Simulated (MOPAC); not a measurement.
**PM6-D3 run of C3H10BN (SMILES CC(C)BN)**

Aim: the vertical ionisation energy of C3H10BN at PM6-D3, from 2 runs. 

The results are computed with MOPAC 23.2.5.

1 further run of the same task is left out (set aside as unsound or not needed).

### Step 1. Starting point

C3H10BN has 15 atoms, charge 0, and is taken as a singlet. As SMILES, `CC(C)BN`. Geometry: optimised at PM6-D3. This is one conformer, not always the lowest.

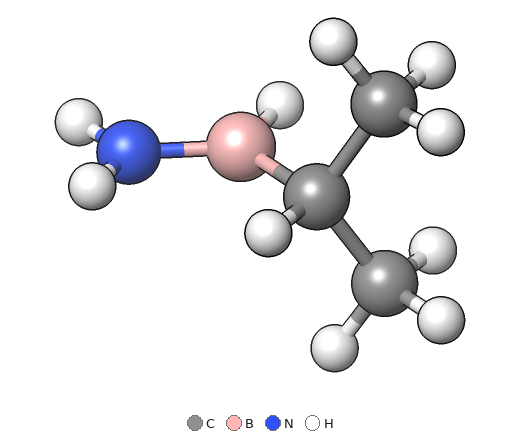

The structure, seen from a chosen angle (carbon grey, boron pink, nitrogen blue, hydrogen white).

### Step 2. Vibrational wavenumbers at PM6-D3

mol.mop

```
PM6-D3 FORCE THERMO AUX(PRECISION=6) THREADS=1
C3H10BN

C     -0.805677 1    -1.395477 1    -0.342924 1
C      0.189628 1    -0.379936 1     0.204749 1
C      1.489058 1    -0.338819 1    -0.590015 1
B     -0.488656 1     1.057104 1     0.045164 1
N     -0.723260 1     1.850728 1     1.171547 1
H     -1.055218 1    -1.195540 1    -1.392529 1
H     -0.400773 1    -2.413323 1    -0.298505 1
H     -1.742828 1    -1.389658 1     0.224819 1
H      0.409354 1    -0.608331 1     1.269357 1
H      2.181821 1     0.411869 1    -0.193519 1
H      2.002756 1    -1.306980 1    -0.562764 1
H      1.312848 1    -0.099380 1    -1.646221 1
H     -0.793856 1     1.451763 1    -1.035230 1
H     -1.143698 1     2.751858 1     1.114316 1
H     -0.485110 1     1.564021 1     2.095788 1
```

On the command line:

```bash
$ mopac mol.mop
```

mol.out:

```text
MOPAC v23.2.5
PM6-D3 CALCULATION RESULTS
[...]
           Empirical Formula: C3 H10 N B  =    15 atoms
      MOLECULAR POINT GROUP   :   Cs
[...]
 DIPOLE           X         Y         Z       TOTAL
 POINT-CHG.     0.589    -0.875     0.247     1.083
 HYBRID         0.324    -0.478    -0.266     0.636
 SUM            0.914    -1.353    -0.019     1.633
          GRADIENT NORM =   0.09275
[...]
          ZERO POINT ENERGY      77.175 KCAL/MOL
[...]
 FREQUENCY            35.74         C  2 -- C  3         +12.3% (999.0%)      0.0%
[...]
 FREQUENCY           152.44         C  3 -- H 11         +16.8% (259.4%)      0.1%
[...]
 FREQUENCY          2787.64         C  1 -- H  6         +17.2% ( 40.0%)     95.8%
[...]
 FREQUENCY          2832.90         N  5 -- H 15         +56.1% ( 76.6%)     98.5%
[...]
 FREQUENCY          2851.88         N  5 -- H 14         +57.5% ( 75.1%)     97.9%
[...]
 FREQUENCY          2909.99         B  4 -- H 13         +96.1% ( 99.2%)    100.0%
[...]
   TEMP. (K)   PARTITION FUNCTION   H.O.F.    ENTHALPY  HEAT CAPACITY ENTROPY
                                   KCAL/MOL   CAL/MOLE    CAL/K/MOL  CAL/K/MOL
 298.00  VIB.     0.6925D+02                  2789.2143    19.3688    17.7809
         ROT.     0.1096D+06                   888.2803     2.9808    26.0407
         INT.     0.7587D+07                  3677.4946    22.3497    43.8217
         TRA.     0.5775D+27                  1480.4672     4.9680    38.6919
         TOT.                      -45.050    5157.9618    27.3177    82.5135
 200.00  VIB.     0.1491D+02                  1237.9434    12.4943    11.5595
         ROT.     0.6024D+05                   596.1613     2.9808    24.8521
[...]
           FORCE CONSTANT IN CARTESIAN COORDINATES (Millidynes/A)
    ATOM   CHEMICAL       X               Y               Z
   NUMBER   SYMBOL  FORCE CONSTANT  FORCE CONSTANT  FORCE CONSTANT
      1       C        7.117658        6.372328        6.206706
      2       C        7.323154        7.181327        6.967770
      3       C        6.530991        6.959228        6.206472
      4       B        4.104768        6.910598        7.741998
      5       N        3.648284        7.294510        7.397804
      6       H        1.251380        1.408493        2.751370
      7       H        1.210062        1.239133        2.928390
      8       H        1.230790        3.625134        0.536305
      9       H        1.176714        1.639926        2.742080
     10       H        4.155140        0.701483        0.535608
[...]
 * JOB ENDED NORMALLY *
[...]
```

Run time: 0.12 s. Hardware: 1 thread of Intel Xeon 6975P-C (Granite Rapids), shared host.

### Step 3. The doublet cation: the energy at PM6-D3

input.mop

```
PM6-D3 CHARGE=1 UHF DOUBLET DISP 1SCF AUX(PRECISION=6) T=10M THREADS=1
C3H10BN

C -0.805677 1 -1.395477 1 -0.342924 1
C 0.189628 1 -0.379936 1 0.204749 1
C 1.489058 1 -0.338819 1 -0.590015 1
B -0.488656 1 1.057104 1 0.045164 1
N -0.723260 1 1.850728 1 1.171547 1
H -1.055218 1 -1.195540 1 -1.392529 1
H -0.400773 1 -2.413323 1 -0.298505 1
H -1.742828 1 -1.389658 1 0.224819 1
H 0.409354 1 -0.608331 1 1.269357 1
H 2.181821 1 0.411869 1 -0.193519 1
H 2.002756 1 -1.306980 1 -0.562764 1
H 1.312848 1 -0.099380 1 -1.646221 1
H -0.793856 1 1.451763 1 -1.035230 1
H -1.143698 1 2.751858 1 1.114316 1
H -0.485110 1 1.564021 1 2.095788 1
```

On the command line:

```bash
$ mopac input.mop
```

input.out:

```text
MOPAC v23.2.5
PM6-D3 CALCULATION RESULTS
[...]
           Empirical Formula: C3 H10 N B  =    15 atoms
      MOLECULAR POINT GROUP   :   Cs
[...]
     SCF FIELD WAS ACHIEVED
[...]
                              SUM =        175.19394 KCAL/MOL = FINAL HEAT OF FORMATION
          TOTAL ENERGY            =       -730.44956 EV
          ELECTRONIC ENERGY       =      -3023.93769 EV
          CORE-CORE REPULSION     =       2293.48813 EV
          COSMO AREA              =        127.88 SQUARE ANGSTROMS
          COSMO VOLUME            =        116.31 CUBIC ANGSTROMS
          IONIZATION POTENTIAL    =         16.094830 EV
          ALPHA SOMO LUMO (EV)    =        -16.095 -4.093
          BETA  SOMO LUMO (EV)    =        -16.125 -9.174
          NO. OF ALPHA ELECTRONS  =         15
          NO. OF BETA  ELECTRONS  =         14
          MOLECULAR WEIGHT        =         70.9287         POINT GROUP:  Cs
[...]
                             CARTESIAN COORDINATES
   1    C       -0.805677000    -1.395477000    -0.342924000
   2    C        0.189628000    -0.379936000     0.204749000
   3    C        1.489058000    -0.338819000    -0.590015000
   4    B       -0.488656000     1.057104000     0.045164000
   5    N       -0.723260000     1.850728000     1.171547000
   6    H       -1.055218000    -1.195540000    -1.392529000
   7    H       -0.400773000    -2.413323000    -0.298505000
   8    H       -1.742828000    -1.389658000     0.224819000
   9    H        0.409354000    -0.608331000     1.269357000
  10    H        2.181821000     0.411869000    -0.193519000
  11    H        2.002756000    -1.306980000    -0.562764000
  12    H        1.312848000    -0.099380000    -1.646221000
  13    H       -0.793856000     1.451763000    -1.035230000
[...]
              NET ATOMIC CHARGES AND DIPOLE CONTRIBUTIONS
  ATOM NO.   TYPE          CHARGE      No. of ELECS.   s-Pop       p-Pop
    1          C          -0.504670        4.5047     1.09622     3.40845
    2          C           0.012763        3.9872     1.14235     2.84489
    3          C          -0.504636        4.5046     1.09624     3.40839
    4          B           0.286535        2.7135     1.05862     1.65484
    5          N          -0.458248        5.4582     1.45210     4.00615
    6          H           0.204264        0.7957     0.79574
    7          H           0.233523        0.7665     0.76648
    8          H           0.194741        0.8053     0.80526
    9          H           0.197001        0.8030     0.80300
   10          H           0.194656        0.8053     0.80534
   11          H           0.233694        0.7663     0.76631
   12          H           0.204411        0.7956     0.79559
[...]
 DIPOLE           X         Y         Z       TOTAL
 POINT-CHG.    -0.356     0.773     0.007     0.851
 HYBRID         0.128    -0.050     0.912     0.923
 SUM           -0.227     0.723     0.919     1.191
[...]
                    (S**2)  =    0.755291
[...]
 * JOB ENDED NORMALLY *
[...]
```

It took 0.04 s on 1 thread of Intel Xeon 6975P-C (Granite Rapids), shared host.

### Step 4. Outcome

At PM6-D3:

| quantity | value |
| --- | --- |
| run 2, PM6-D3: heat of formation | -45.0 kcal/mol |
| run 2, PM6-D3: lowest harmonic wavenumber | 36 cm⁻¹ |
| run 2, PM6-D3: highest harmonic wavenumber | 2910 cm⁻¹ |
| run 2, PM6-D3: zero-point energy | 322.9 kJ/mol |
| doublet cation: total energy | -26.84353 Eh |
| doublet cation: HOMO energy (over α and β) | -16.09 eV |
| doublet cation: LUMO energy (over α and β) | -9.17 eV |
| doublet cation: dispersion energy | -12.10 kJ/mol |
| doublet cation: heat of formation | 175.2 kcal/mol |
| doublet cation: ⟨S²⟩ | 0.755 |
| vertical ionisation energy (to the doublet cation) | 9.551 eV |

**Reading.** The vertical ionisation energy comes to 9.55 eV (921 kJ/mol). All 39 modes (run 2, PM6-D3) are real, so the shape is a minimum at this level.
